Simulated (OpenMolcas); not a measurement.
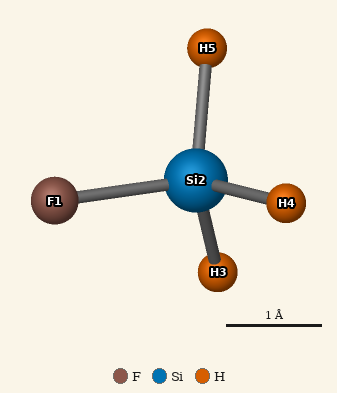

*The structure as given in the input (ball-and-stick view, seen at a tilt; atoms are numbered from 1 in the order of the input).*

Bond lengths as drawn: F–Si 1.60 Å and H–Si 1.48 Å.

Single-point calculation, with input and output: SiH₃F (charge +1)

System: SiH₃F, charge +1, multiplicity 2.
Method: CASPT2/STO-3G (OpenMolcas 26.06).

The geometry is that of the parent species in another charge or spin state. The geometry comes from this level: PBE0-D4/def2-TZVP.

## Input file
```
* FH3Si CASPT2

&GATEWAY
  BASLIB
  $CurrDir
  COORD
  5
  angstrom
  F       -1.274600       0.162800       0.858000
  Si       0.043300      -0.019300      -0.030700
  H       -0.367800      -0.192600      -1.443700
  H        0.768600      -1.217900       0.451600
  H        0.880500       1.193400       0.123400
  BASIS
  STO-3G
  GROUP
  NoSym

&SEWARD

&RASSCF
  FILEORB
  $CurrDir/step2.RasOrb
  SPIN
  2
  NACTEL
  3 0 0
  INACTIVE
  11
  RAS2
  3
  ORBLISTING
  Nothing

&CASPT2
  IMAGINARY
  0.1
  FROZEN
  6
```

Hardware: 1 thread of Intel Xeon (Granite Rapids), 64 GiB of memory available, shared host.

Launch command:
```bash
export MOLCAS_MEM=1860
pymolcas step3.input > step3.log
```

## What the program printed
```
--- Start Module: gateway ---

                                              &GATEWAY

                       available to each process: 1.9 GB of memory, 1 thread

 Basis Set     1 Label: F.STO-3G
 Basis set is read from library:.
 basistype.tbl is not found

 Basis Set     2 Label: SI.STO-3G
 Basis set is read from library:.
 basistype.tbl is not found

 Basis Set     3 Label: H.STO-3G
 Basis set is read from library:.
 basistype.tbl is not found

++    Symmetry information:
      ---------------------

                    Character Table for C1

                             E
                    a        1  x, y, xy, Rz, z, xz, Ry, yz, Rx, I
--

++    Basis set information:
      ----------------------

      Basis set label: F.STO-3G.........

      Electronic valence basis set:
      ------------------
      Associated Effective Charge   9.000000 au
      Associated Actual Charge      9.000000 au
      Nuclear Model: Point charge

      Shell  nPrim  nBasis  Cartesian Spherical Contaminant
         s       6       2        X
         p       3       1        X

      Basis set label: SI.STO-3G.........

      Electronic valence basis set:
      ------------------
      Associated Effective Charge  14.000000 au
      Associated Actual Charge     14.000000 au
      Nuclear Model: Point charge

      Shell  nPrim  nBasis  Cartesian Spherical Contaminant
         s       9       3        X
         p       6       2        X

      Basis set label: H.STO-3G.........

      Electronic valence basis set:
      ------------------
      Associated Effective Charge   1.000000 au
      Associated Actual Charge      1.000000 au
      Nuclear Model: Point charge

      Shell  nPrim  nBasis  Cartesian Spherical Contaminant
         s       3       1        X
--

++    Molecular structure info:
      -------------------------

                    ************************************************
                    **** Cartesian Coordinates / bohr, angstrom ****
                    ************************************************

     Center  Label                x              y              z                     x              y              z
        1      F1              -2.408645       0.307647       1.621385             -1.274600       0.162800       0.858000
        2      SI2              0.081825      -0.036472      -0.058015              0.043300      -0.019300      -0.030700
        3      H3              -0.695041      -0.363961      -2.728198             -0.367800      -0.192600      -1.443700
        4      H4               1.452444      -2.301497       0.853400              0.768600      -1.217900       0.451600
        5      H5               1.663904       2.255199       0.233192              0.880500       1.193400       0.123400

                    ***************************************
                    *    InterNuclear Distances / bohr    *
                    ***************************************

               1 F1            2 SI2           3 H3            4 H4            5 H5
    1 F1       0.000000
    2 SI2      3.023449        0.000000
    3 H3       4.722961        2.800116        0.000000
    4 H4       4.722864        2.799931        4.603649        0.000000
    5 H5       4.722890        2.799916        4.603743        4.603570        0.000000

                    *******************************************
                    *    InterNuclear Distances / angstrom    *
                    *******************************************

               1 F1            2 SI2           3 H3            4 H4            5 H5
    1 F1       0.000000
    2 SI2      1.599940        0.000000
    3 H3       2.499284        1.481757        0.000000
    4 H4       2.499232        1.481660        2.436146        0.000000
    5 H5       2.499246        1.481652        2.436196        2.436104        0.000000

                    **************************************
                    *    Valence Bond Angles / degree    *
                    **************************************
                          Atom centers                 Phi
                      3 H3       2 SI2      4 H4       110.59
                      3 H3       2 SI2      5 H5       110.59
                      4 H4       2 SI2      5 H5       110.59
--

            Nuclear Potential Energy             63.04280721 au

--- Stop Module: gateway /rc=_RC_ALL_IS_WELL_ ---

--- Start Module: seward ---

                                              &SEWARD

                       available to each process: 1.9 GB of memory, 1 thread

               SEWARD will generate:
                  Multipole Moment integrals up to order  2
                  Kinetic Energy integrals
                  Nuclear Attraction integrals (point charge)
                  One-Electron Hamiltonian integrals
                  Velocity integrals
                  Orbital angular momentum around ( -0.8206   0.0882   0.5505 )
                  Velocity quadrupole around ( -0.8206   0.0882   0.5505 )
                  Two-Electron Repulsion integrals

                   Integrals are discarded if absolute value <: 1.00E-14
                   Integral cutoff threshold is set to       <: 1.00E-16

            Nuclear Potential Energy             63.04280721 au

      Basis set specifications :
      Symmetry species         a
      Basis functions           17

--- Stop Module: seward /rc=_RC_ALL_IS_WELL_ ---

--- Start Module: rasscf ---

                                              &RASSCF

                       available to each process: 1.9 GB of memory, 1 thread

      Header of the ONEINT file:
      --------------------------

      OrdInt status: non-squared

      Cartesian coordinates in angstrom:
      -----------------------------------------------------
      No.  Label        X            Y            Z
      -----------------------------------------------------
       1   F1        -1.27460000   0.16280000   0.85800000
       2   SI2        0.04330000  -0.01930000  -0.03070000
       3   H3        -0.36780000  -0.19260000  -1.44370000
       4   H4         0.76860000  -1.21790000   0.45160000
       5   H5         0.88050000   1.19340000   0.12340000
      -----------------------------------------------------
      Nuclear repulsion energy =   63.04280721

++    Wave function specifications:
      -----------------------------

      Number of closed shell electrons          22
      Number of electrons in active shells       3
      Max number of holes in RAS1 space          0
      Max nr of electrons in RAS3 space          0
      Number of inactive orbitals               11
      Number of active orbitals                  3
      Number of secondary orbitals               3
      Spin quantum number                      0.5
      State symmetry                             1
--

++    Orbital specifications:
      -----------------------

      Symmetry species                           1
                                                 a
      Frozen orbitals                            0
      Inactive orbitals                         11
      Active orbitals                            3
      RAS1 orbitals                              0
      RAS2 orbitals                              3
      RAS3 orbitals                              0
      Secondary orbitals                         3
      Deleted orbitals                           0
      Number of basis functions                 17
--

++    CI expansion specifications:
      ----------------------------

      Number of CSFs                             8
      Number of determinants                     9
      Number of root(s) required                 1
      Root chosen for geometry opt.              1
      CI root used                               1

      highest root included in the CI            1
      max. size of the explicit Hamiltonian      8
--

++    Optimization specifications:
      ----------------------------

      RASSCF algorithm: Conventional
      Maximum number of macro iterations       200
      Maximum number of SX iterations          100
      Threshold for RASSCF energy            1.000E-08
      Threshold for max MO rotation          1.000E-01
      Threshold for max BLB element          1.000E-04
      Level shift parameter                  5.000E-01
      Make Quasi-Newton update
--

      The MO-coefficients are taken from the file:
      step2.RasOrb
      Title: RASSCF average (pseudo-natural) orbitals

      Total molecular charge    1.00

      ************************************************************************************************************************
      *                                            Wave function control section                                             *
      ************************************************************************************************************************

                                         RASSCF iterations: Energy and convergence statistics
                                         ----------------------------------------------------

          iter iter root      energy       change     param      element    value   shift minimum  type update hh:mm:ss
 Nr of preliminary CI iterations:   1
        1   1    3    1  -385.09310017    0.00E+00   2.17E-05    9  13 1  1.77E-05   0.43   0.00    SX    NO    0:00:00
        2   1    3    1  -385.09310017   -8.89E-10   2.16E-05    9  13 1  1.77E-05   0.43   0.00    SX    NO    0:00:00
        3   1    3    1  -385.09310017   -8.18E-10  -2.16E-05    9  13 1  1.77E-05   0.43   0.00    SX    NO    0:00:00
        4   1    3    1  -385.09310017   -8.00E-10  -2.16E-05    9  13 1  1.77E-05   0.43   0.00    SX    NO    0:00:00
      Convergence after  4 iterations
        5   1    3    1  -385.09310017   -7.93E-10  -2.16E-05    9  13 1  1.77E-05   0.43   0.00    SX    NO    0:00:00

      ************************************************************************************************************************
                                                      Wave function printout:
                       occupation of active orbitals, and spin coupling of open shells (u,d: Spin up or down)
      ************************************************************************************************************************

      Note: transformation to natural orbitals
      has been made, which may change the order of the CSFs.

      printout of CI-coefficients larger than  0.05 for root  1
      energy=    -385.093100
      conf/sym  111     Coeff  Weight
             1  2u0   0.99323 0.98650
             8  0u2   0.11610 0.01348

      Natural orbitals and occupation numbers for root  1
      sym 1:   1.973018   1.000002   0.026980

      ************************************************************************************************************************
      *                                                    Final results                                                     *
      ************************************************************************************************************************

++    Final optimization conditions:
      ------------------------------

      Average CI energy                            -385.09310017
      RASSCF energy for state  1                   -385.09310017
      Super-CI energy                                -0.00000000
      RASSCF energy change                           -0.00000000
      Max change in MO coefficients              -1.823E-05
      Max non-diagonal density matrix element    -2.163E-05
      Maximum BLB matrix element                  1.765E-05
      (orbital pair   9,  13 in symmetry   1)
      Norm of electronic gradient            1.799E-05
--

      Final state energy(ies):
      ------------------------

::    RASSCF root number  1 Total energy:   -385.09310017
      Von Neumann Entropy (Root   1) =  0.60313

      Mulliken population analysis for root number:  1
      -----------------------------------------------

++    Molecular charges:
      ------------------

      Mulliken charges per centre
      ---------------------------

                F1      SI2     H3      H4      H5
      Total    8.7749 13.1682  1.0097  1.0351  1.0120

      N-E      0.2251  0.8318 -0.0097 -0.0351 -0.0120

      Total electronic charge=   25.000000

      Total            charge=    1.000000
--

      Expectation values of various properties for root number:  1
      -----------------------------------------------------------

++    Molecular properties:
      ---------------------

      Charge (e):
                      =    1.0000
      Dipole Moment (debye):
      Origin of the operator (angstrom)=   -0.4343    0.0467    0.2913
                   X= -1.9167E-01               Y=  1.6979E-01               Z= -2.1764E-02           Total=  2.5699E-01
      Center of Charge (angstrom)
                     X=   -0.47416861               Y=    0.08203453               Z=    0.28680068
      Quadrupole Moment (debye*angstrom):
      Origin of the operator (angstrom)=   -0.4343    0.0467    0.2913
                  XX= -1.3637E+01              XY=  1.2444E-01              XZ= -9.6574E-01              YY= -1.5299E+01
                  YZ=  3.9215E-01              ZZ= -1.4238E+01
      In traceless form (debye*angstrom)
                  XX=  1.1313E+00              XY=  1.8667E-01              XZ= -1.4486E+00              YY= -1.3614E+00
                  YZ=  5.8822E-01              ZZ=  2.3008E-01
--

      Mulliken spin population analysis for root number:  1
      ---------------------------------------------------

++    Molecular charges:
      ------------------

      Mulliken spin population per centre
      ---------------------------

                F1      SI2     H3      H4      H5
      Total    0.9503  0.0096  0.0232 -0.0043  0.0212

      Total electronic spin=    1.000000
--

      Average orbitals are written to the RASORB file
      Natural orbitals for root   1 are written to the RASORB.1 file
      Spin density orbitals for root   1 are written to the SPDORB.1 file

--- Stop Module: rasscf /rc=_RC_ALL_IS_WELL_ ---

--- Start Module: caspt2 ---

                                              &CASPT2

                       available to each process: 1.9 GB of memory, 1 thread

 ###############################################################################
 ###    WARNING: User changed nr of frozen orbitals.                         ###
 ###############################################################################

++    Wave function specifications:
      -----------------------------

      Number of closed shell electrons          10
      Number of electrons in active shells       3
      Max number of holes in RAS1 space          0
      Max number of electrons in RAS3 space      0
      Number of inactive orbitals                5
      Number of active orbitals                  3
      Number of secondary orbitals               3
      Spin quantum number                      0.5
      State symmetry                             1
      Number of CSFs                             8
      Number of CASSCF root(s) available         1
      CASPT2 state passed to geometry opt.       1
      A file JOBMIX will be created
      This is a CASSCF or RASSCF reference function
--

++    Orbital specifications:
      -----------------------

      Symmetry species                           1
                                                 a
      Frozen orbitals                            6
      Inactive orbitals                          5
      Active orbitals                            3
      Secondary orbitals                         3
      Deleted orbitals                           0
      Number of basis functions                 17
--

++    CASPT2 specifications:
      ----------------------

      Type of calculation                        SS-CASPT2
      Fock operator                              state-specific
      IPEA shift                                 0.25
      Real shift                                 0.00
      Imaginary shift                            0.10
      The input orbitals will be transformed to quasi-canonical
--

--------------------------------------------------------------------------------
 Estimated memory requirements:
  POLY3 :                   250248
  RHS:                      250953
  SIGMA :                   251080
  PRPCTL:                        0
 Available workspace:    232490996

++ CASPT2 computation for group   1

********************************************************************************
 Multi-State initialization phase begins for group   1
--------------------------------------------------------------------------------
********************************************************************************
 Compute H0 matrices for state    1
--------------------------------------------------------------------------------
--------------------------------------------------------------------------------
 H0 matrices have been computed.

********************************************************************************
  CASPT2 EQUATION SOLUTION
--------------------------------------------------------------------------------

  Total nr of CASPT2 parameters:
   Before reduction:        1131
   After  reduction:         894

 Variance of |WF0>:       0.0758945470

 The contributions to the second order correlation energy in atomic units.
-----------------------------------------------------------------------------------------------------------------------------
  IT.      VJTU        VJTI        ATVX        AIVX        VJAI        BVAT        BJAT        BJAI        TOTAL       RNORM
-----------------------------------------------------------------------------------------------------------------------------
   1    -0.000079   -0.000604   -0.000013   -0.002393   -0.006452   -0.000517   -0.003076   -0.023652   -0.036786    0.001535
   2    -0.000079   -0.000606   -0.000013   -0.002413   -0.006479   -0.000525   -0.003085   -0.023703   -0.036903    0.000117
   3    -0.000079   -0.000606   -0.000013   -0.002413   -0.006479   -0.000525   -0.003084   -0.023702   -0.036900    0.000012
-----------------------------------------------------------------------------------------------------------------------------

  FINAL CASPT2 RESULT:

      Reference energy:        -385.0931001745
      E2 (Non-variational):      -0.0368994396
      Shift correction:          -0.0001036641
      E2 (Variational):          -0.0370031036
      Total energy:            -385.1301032781
      Residual norm:              0.0000008824
      Reference weight:           0.98126

      Contributions to the CASPT2 correlation energy
      Active & Virtual Only:         -0.0005383456
      One Inactive Excited:          -0.0055752396
      Two Inactive Excited:          -0.0307858543

++ Denominators, etc.
--------------------------------------------------------------------------------------------------------------
 Report on small energy denominators, large coefficients, and large energy contributions.
CASE  SYMM ACTIVE-MIX  NON-ACTIVE INDICES          DENOMINATOR     RHS VALUE       COEFFICIENT     CONTRIBUTION
VJTU     1  Mu1.0001  In1.010                       0.25597548      0.00000280     -0.00011745     -0.00000000
VJTU     1  Mu1.0001  In1.011                       0.14083930      0.00006318     -0.00463165     -0.00000029
VJAIM    1  Mu1.0001  Se1.015 In1.011 In1.010       1.15194543      0.03045272     -0.02604655     -0.00079319
BJAIP    1  Se1.015 In1.008 Se1.015 In1.008         2.44908888      0.06431448     -0.02656561     -0.00170855
BJAIP    1  Se1.015 In1.010 Se1.015 In1.010         1.91794451      0.05228918     -0.02674002     -0.00139821
BJAIP    1  Se1.016 In1.010 Se1.016 In1.010         2.20713494      0.07994207     -0.03675783     -0.00293850
BJAIP    1  Se1.016 In1.010 Se1.017 In1.011         2.10702241     -0.10620044      0.05168407     -0.00548887
BJAIP    1  Se1.016 In1.011 Se1.016 In1.011         1.97686256      0.07128122     -0.03645673     -0.00259868
BJAIP    1  Se1.017 In1.011 Se1.017 In1.011         2.00690988      0.08770664     -0.04432268     -0.00388739
--

   (Skipping property calculation,
    use PROP keyword to activate)
--

  Total CASPT2 energies:
::    CASPT2 Root  1     Total energy:   -385.13010328

  A NEW JOBIPH FILE NAMED 'JOBMIX' IS PREPARED.
********************************************************************************
--- Stop Module: caspt2 /rc=_RC_ALL_IS_WELL_ ---

.##################.
.# Happy landing! #.
.##################.

    Timing: Wall=1.04 User=0.71 System=0.28
```

## Results in brief

```json
{"quantity": "outcome", "value": "converged"}
{"quantity": "total energy", "value": "−385.130103 hartree"}
{"quantity": "CASSCF energy", "value": "−385.093100 hartree"}
{"quantity": "basis functions", "value": "17"}
{"quantity": "wall time", "value": "1.2 s"}
{"quantity": "peak memory", "value": "0.37 GiB"}
```
